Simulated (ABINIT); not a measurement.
Run report: WF, geometry relaxation (part 1 of 3)

System: WF (R3m, 2 atoms in the cell).
Method: Kohn-Sham DFT of a periodic cell, PW91, JTH PAW PBE v2.0 (ABINIT 10.8.3).

The structure was built on a prototype by a generator; it need not be a known phase. The run did not end well.

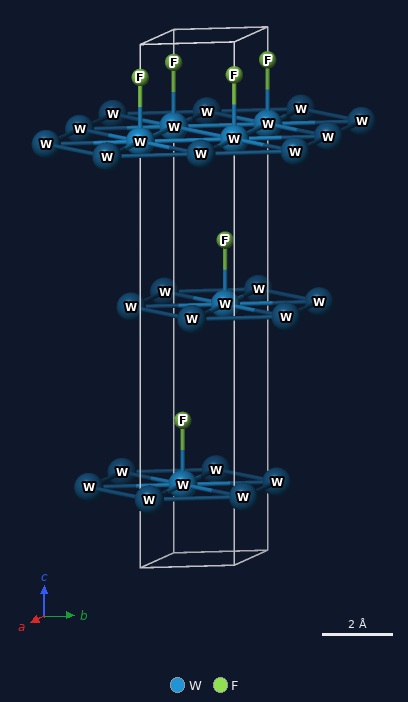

Fig. 1: The input geometry (ball-and-stick view of the cell 3 times as large as that of the calculation, set on its symmetry axes, seen slightly off an axis; neighbours outside the cell are drawn fainter). Near neighbours in the crystal (not all of them lie inside the picture): W has 1 F at 1.87 Å and 6 W at 2.73 Å; F has 1 W at 1.87 Å.

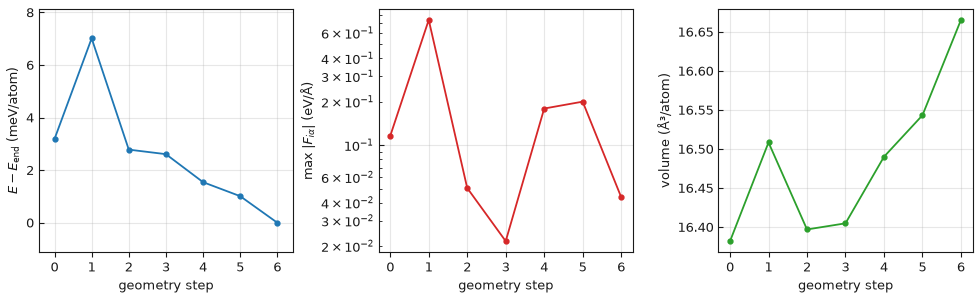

Fig. 2: Progress of the relaxation, step by step (steps are counted from 0).

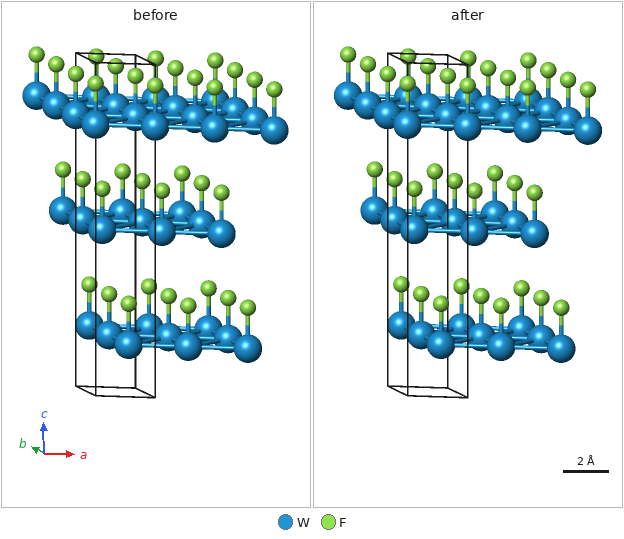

Fig. 3: Before (left) and after (right) the relaxation, at one scale (ball-and-stick view of the cell 3 times as large as that of the calculation, set on its symmetry axes, repeated 3 × 3 × 1, seen slightly off an axis). The run was cut off at its time limit before the relaxation converged, so the last structure is only a point on the way. Over 6 geometry steps the energy falls by 3.2 meV per atom. Largest force component: 0.12 eV/Å at the start, 0.044 eV/Å at the end. The atoms keep their places relative to the cell (all moves are under 0.005 Å). Cell: a = b 2.732 → 2.756 Å (+0.9 %), c 15.209 → 15.200 Å (−0.1 %). Volume +1.7 %. Distances before and after: W1–W1 2.732 → 2.756 Å. The space group stays R3m (No. 160). (Atoms are counted from 1 in the order of the input.)

The input that produced these results follows, with the program's output.

Input:
```
# Pseudopotentials
pp_dirpath "./"
pseudos "W.GGA_PBE-JTH.xml, F.GGA_PBE-JTH.xml"

# Structure
acell 3*1.0
rprim
     2.5811580164     1.4902380219     9.5801555614
    -2.5811580164     1.4902380219     9.5801555614
     0.0000000000    -2.9804571465     9.5801555614
ntypat 2
znucl 74 9
natom 2
typat 1 2
xred
     0.8141200000     0.8141200000     0.8141200000
     0.9371200000     0.9371200000     0.9371200000
chkprim 0
chksymtnons 0
tolsym 1.0e-6

# Plane-wave basis
ecut 28.0
pawecutdg 50.0
pawxcdev 0
pawovlp -1

# k points
kptopt 1
ngkpt 7 7 7
nshiftk 1
shiftk 0.0 0.0 0.0

# Exchange and correlation
ixc -109134

# Bands and occupations
nband 15
occopt 3
tsmear 0.00183747

# SCF cycle
nstep 100
tolvrs 1.0e-9

# Output
iomode 3
prtwf 0
prtden 0
prteig 0
prtebands 0
enunit 2

# Relaxation
ionmov 22
ntime 60
tolmxf 0.0002
optcell 2
dilatmx 1.08
ecutsm 0.5
```

Command:
```bash
abinit run.abi > log 2>&1
```

What the program printed:
```
.Version 10.8.3 of ABINIT
 Symmetries : space group Cm (#  8); Bravais mC (1-face-center monocl.)
================================================================================
 Values of the parameters that define the memory need of the present run
     intxc =       0    ionmov =      22      iscf =      17    lmnmax =      18
     lnmax =       6     mgfft =      54  mpssoang =       3    mqgrid =    3001
     natom =       2  nloc_mem =       2    nspden =       1   nspinor =       1
    nsppol =       1      nsym =       2    n1xccc =       1    ntypat =       2
    occopt =       3   xclevel =       2
       mpw =        1996          nfft =      157464          nkpt =         100
 PAW method is used; the additional fine FFT grid is defined by:
   mgfftf=        72    nfftf =    373248
================================================================================
================================================================================

--------------------------------------------------------------------------------
------------- Echo of variables that govern the present computation ------------
--------------------------------------------------------------------------------
 -outvars: echo values of preprocessed input variables --------
            acell      1.0000000000E+00  1.0000000000E+00  1.0000000000E+00 Bohr
              amu      1.83850000E+02  1.89984032E+01
          chkprim           0
      chksymtnons           0
          dilatmx      1.08000000E+00
             ecut      2.80000000E+01 Hartree
           ecutsm      5.00000000E-01 Hartree
           enunit           2
           ionmov          22
                       outvar_i_n : Printing only first  50 k-points.
              ixc     -109134
                       outvar_i_n : Printing only first  50 k-points.
         kptrlatt        7    0    0      0    7    0      0    0    7
          kptrlen      3.61362022E+01
            natom           2
            nband          15
            ngfft          54      54      54
          ngfftdg          72      72      72
             nkpt         100
            nstep         100
             nsym           2
            ntime          60
           ntypat           2
                       prtocc : prtvol=0, do not print more k-points.
           occopt           3
          optcell           2
        pawecutdg      5.00000000E+01 Hartree
          pawovlp     -1.0000000000E+00
         pawxcdev           0
           prtden           0
        prtebands           0
           prteig           0
            prtwf           0
            rprim      2.5811580164E+00  1.4902380219E+00  9.5801555614E+00
                      -2.5811580164E+00  1.4902380219E+00  9.5801555614E+00
                       0.0000000000E+00 -2.9804571465E+00  9.5801555614E+00
          spgroup           8
           tolmxf      2.00000000E-04
           tolsym      1.00000000E-06
           tolvrs      1.00000000E-09
           tsmear      1.83747000E-03 Hartree
            typat      1  2
           useylm           1
                       outvars : Printing only first  50 k-points.
           xangst      1.0131134572E-17  8.1412166902E-06  1.2381788248E+01
                      -8.8175944305E-17  9.3712192118E-06  1.4252470646E+01
            xcart      1.9145069686E-17  1.5384669876E-05  2.3398188737E+01
                      -1.6662838563E-16  1.7709037776E-05  2.6933266139E+01
             xred      8.1412000000E-01  8.1412000000E-01  8.1412000000E-01
                       9.3712000000E-01  9.3712000000E-01  9.3712000000E-01
            znucl       74.00000    9.00000

================================================================================

 chkinp: Checking input parameters for consistency.

================================================================================
== DATASET  1 ==================================================================

--- !DatasetInfo
iteration_state: {dtset: 1, }
dimensions: {natom: 2, nkpt: 100, mband: 15, nsppol: 1, nspinor: 1, nspden: 1, mpw: 1996, }
cutoff_energies: {ecut:  28.0, pawecutdg:  50.0, }
electrons: {nelect:   2.10000000E+01, charge:   0.00000000E+00, occopt:   3.00000000E+00, tsmear:   1.83747000E-03, }
meta: {optdriver: 0, ionmov: 22, optcell: 2, iscf: 17, paral_kgb: 0, }
...

 Real(R)+Recip(G) space primitive vectors, cartesian coordinates (Bohr,Bohr^-1):
 R(1)=  2.5811580  1.4902380  9.5801556  G(1)=  0.1937115  0.1118394  0.0347941
 R(2)= -2.5811580  1.4902380  9.5801556  G(2)= -0.1937115  0.1118394  0.0347941
 R(3)=  0.0000000 -2.9804571  9.5801556  G(3)=  0.0000000 -0.2236789  0.0347943
 Unit cell volume ucvol=  2.2110176E+02 bohr^3
 Angles (23,13,12)=  2.98156654E+01  2.98156654E+01  2.98156692E+01 degrees

 Coarse grid specifications (used for wave-functions):

 getcut: wavevector=  0.0000  0.0000  0.0000  ngfft=  54  54  54
         ecut(hartree)=     32.659   => boxcut(ratio)=   2.09358

 Fine grid specifications (used for densities):

 getcut: wavevector=  0.0000  0.0000  0.0000  ngfft=  72  72  72
         ecut(hartree)=     58.320   => boxcut(ratio)=   2.08774

--- Pseudopotential description ------------------------------------------------
- pspini: atom type   1  psp file is ./W.GGA_PBE-JTH.xml
 Pseudopotential format is: paw10
 basis_size (lnmax)=  6 (lmn_size= 18), orbitals=   0   0   1   1   2   2
 Spheres core radius: rc_sph= 2.41188978
 Shapefunction is BESSEL type: shapef(r,l)=aa(1,l)*jl(q(1,l)*r)+aa(2,l)*jl(q(2,l)*r)
 Radius for shape functions =  2.10354610
 Compensation charge density is not taken into account in XC energy/potential

- pspini: atom type   2  psp file is ./F.GGA_PBE-JTH.xml
 Pseudopotential format is: paw10
 basis_size (lnmax)=  4 (lmn_size=  8), orbitals=   0   0   1   1
 Spheres core radius: rc_sph= 1.40288605
 Shapefunction is SIN type: shapef(r)=[sin(pi*r/rshp)/(pi*r/rshp)]**2
 Radius for shape functions =  1.20455331
 Compensation charge density is not taken into account in XC energy/potential

   1.10854132E+03                                ecore*ucvol(ha*bohr**3)
--------------------------------------------------------------------------------

================================================================================

=== [ionmov=22] Limited-memory Broyden-Fletcher-Goldfarb-Shanno method
================================================================================

--- Iteration: ( 1/60) Internal Cycle: (1/1)
--------------------------------------------------------------------------------

---SELF-CONSISTENT-FIELD CONVERGENCE--------------------------------------------

--- !BeginCycle
iteration_state: {dtset: 1, itime: 1, icycle: 1, }
solver: {iscf: 17, nstep: 100, nline: 4, wfoptalg: 10, }
tolerances: {tolvrs: 1.00E-09, }
...

     iter   Etot(hartree)      deltaE(h)  residm     nres2
 ETOT  1  -89.871399747894    -8.987E+01 1.501E+01 1.049E+02
 ETOT  2  -93.672410665229    -3.801E+00 9.025E-02 4.494E+02
 ETOT  3  -93.555795199248     1.166E-01 4.205E-02 1.492E+02
 ETOT  4  -93.507878428598     4.792E-02 1.794E-02 3.378E+01
 ETOT  5  -93.493706235622     1.417E-02 3.040E-03 5.140E+00
 ETOT  6  -93.492967403325     7.388E-04 4.310E-04 1.544E-01
 ETOT  7  -93.493207069838    -2.397E-04 4.126E-05 4.716E-01
 ETOT  8  -93.493090699720     1.164E-04 1.726E-05 3.385E-02
 ETOT  9  -93.493088694824     2.005E-06 4.217E-06 2.728E-03
 ETOT 10  -93.493090087712    -1.393E-06 1.225E-06 6.868E-04
 ETOT 11  -93.493090343157    -2.554E-07 8.914E-08 3.876E-05
 ETOT 12  -93.493090375362    -3.220E-08 9.656E-09 5.451E-06
 ETOT 13  -93.493090382399    -7.037E-09 9.723E-10 5.636E-07
 ETOT 14  -93.493090382661    -2.618E-10 2.715E-10 5.523E-08
 ETOT 15  -93.493090382752    -9.074E-11 2.835E-11 3.886E-09
 ETOT 16  -93.493090382754    -2.601E-12 4.781E-12 1.219E-09
 ETOT 17  -93.493090382756    -1.378E-12 8.137E-13 3.438E-10

 At SCF step   17       nres2   =  3.44E-10 < tolvrs=  1.00E-09 =>converged.

 Cartesian components of stress tensor (hartree/bohr^3)
  sigma(1 1)= -1.19098572E-04  sigma(3 2)=  8.77860463E-10
  sigma(2 2)= -1.19094471E-04  sigma(3 1)=  0.00000000E+00
  sigma(3 3)= -1.85480717E-05  sigma(2 1)=  0.00000000E+00

--- !ResultsGS
iteration_state: {dtset: 1, itime: 1, icycle: 1, }
comment   : Summary of ground state results
lattice_vectors:
- [  2.5811580,   1.4902380,   9.5801556, ]
- [ -2.5811580,   1.4902380,   9.5801556, ]
- [  0.0000000,  -2.9804571,   9.5801556, ]
lattice_lengths: [  10.03307,   10.03307,   10.03307, ]
lattice_angles: [ 29.816,  29.816,  29.816, ] # degrees, (23, 13, 12)
lattice_volume:   2.2110176E+02
convergence: {deltae: -1.378E-12, res2:  3.438E-10, residm:  8.137E-13, diffor: null, }
etotal    :  -9.34930904E+01
entropy   :   0.00000000E+00
fermie    :   1.39290090E-01
cartesian_stress_tensor: # hartree/bohr^3
- [ -1.19098572E-04,   0.00000000E+00,   0.00000000E+00, ]
- [  0.00000000E+00,  -1.19094471E-04,   8.77860463E-10, ]
- [  0.00000000E+00,   8.77860463E-10,  -1.85480717E-05, ]
pressure_GPa:   2.5179E+00
xred      :
- [  8.1412E-01,   8.1412E-01,   8.1412E-01,  W]
- [  9.3712E-01,   9.3712E-01,   9.3712E-01,  F]
cartesian_forces: # hartree/bohr
- [  3.63740335E-19,   6.06513388E-08,  -2.25958866E-03, ]
- [ -3.63740335E-19,  -6.06513388E-08,   2.25958866E-03, ]
force_length_stats: {min:   2.25958866E-03, max:   2.25958866E-03, mean:   2.25958866E-03, }
...

 Integrated electronic density in atomic spheres:
 ------------------------------------------------
 Atom  Sphere_radius  Integrated_density
    1        2.41189         11.76654509
    2        1.40289          5.65101175

---OUTPUT-----------------------------------------------------------------------

 Cartesian coordinates (xcart) [bohr]
  1.91450696856492E-17  1.53846698760801E-05  2.33981887369409E+01
 -1.66628385629181E-16  1.77090377760726E-05  2.69332661390975E+01
 Reduced coordinates (xred)
  8.14120000000000E-01  8.14120000000000E-01  8.14120000000000E-01
  9.37120000000000E-01  9.37120000000000E-01  9.37120000000000E-01
 Cartesian forces (fcart) [Ha/bohr]; max,rms= 2.25959E-03 1.30457E-03 (free atoms)
  3.63740334843647E-19  6.06513387975713E-08 -2.25958865634010E-03
 -3.63740334843647E-19 -6.06513387975713E-08  2.25958865634010E-03
 Gradient of E wrt nuclear positions in reduced coordinates (gred)
  2.16471204475818E-02  2.16471204475818E-02  2.16473916012292E-02
 -2.16471204475818E-02 -2.16471204475818E-02 -2.16473916012292E-02
 Scale of Primitive Cell (acell) [bohr]
  1.00000000000000E+00  1.00000000000000E+00  1.00000000000000E+00
 Real space primitive translations (rprimd) [bohr]
  2.58115801640000E+00  1.49023802190000E+00  9.58015556140000E+00
 -2.58115801640000E+00  1.49023802190000E+00  9.58015556140000E+00
  0.00000000000000E+00 -2.98045714650000E+00  9.58015556140000E+00
 Unitary Cell Volume (ucvol) [Bohr^3]=  2.21101764314318E+02
 Angles (23,13,12)= [degrees]
  2.98156653888339E+01  2.98156653888339E+01  2.98156692343048E+01
 Lengths [Bohr]
  1.00330736391280E+01  1.00330736391280E+01  1.00330705859545E+01
 Stress tensor in cartesian coordinates (strten) [Ha/bohr^3]
 -1.19098571734436E-04  0.00000000000000E+00  0.00000000000000E+00
  0.00000000000000E+00 -1.19094471199198E-04  8.77860462873350E-10
  0.00000000000000E+00  8.77860462873350E-10 -1.85480717151999E-05
 Total energy (etotal) [Ha]= -9.34930903827555E+01

--- Iteration: ( 2/60) Internal Cycle: (1/1)
--------------------------------------------------------------------------------
```

The PW91 cell relaxation behind this (2 atoms in its input) was stopped at its time limit after 29 min of wall time on one thread of Arm Neoverse V2. The host was shared with other jobs.
